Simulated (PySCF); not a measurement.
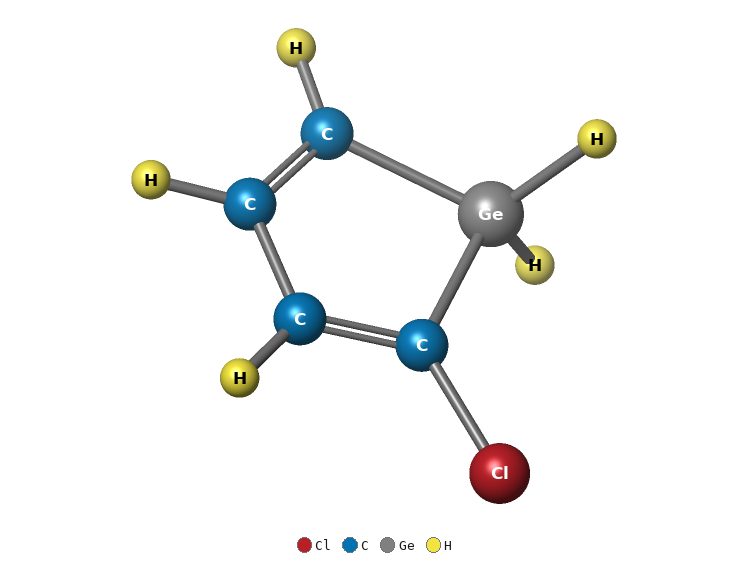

A ball-and-stick model of a molecule. Multiple sticks mark multiple bonds (one Kekulé form).

The geometry was computed by an optimisation with PBE0-D3(BJ)/def2-SVP. No frequency run is at hand to confirm it as a minimum.

Identify the structure.

It has 11 atoms: 4 carbon, 5 hydrogen, 1 chlorine and 1 germanium (C4H5ClGe). SMILES: `Cl[C]1=CC=[CH][GeH2]1`. Among its groups: alkene, C–Cl bond. This geometry has Cs symmetry. Coordination, clear cases only: 4 C trigonal planar.

The PBE0-D3(BJ)/def2-SVP geometry optimisation behind this (11 atoms in its input) took 53 s of wall time on one thread of Arm Neoverse V2, with a peak memory of 0.51 GiB. The host was shared with other jobs, which can slow a run.
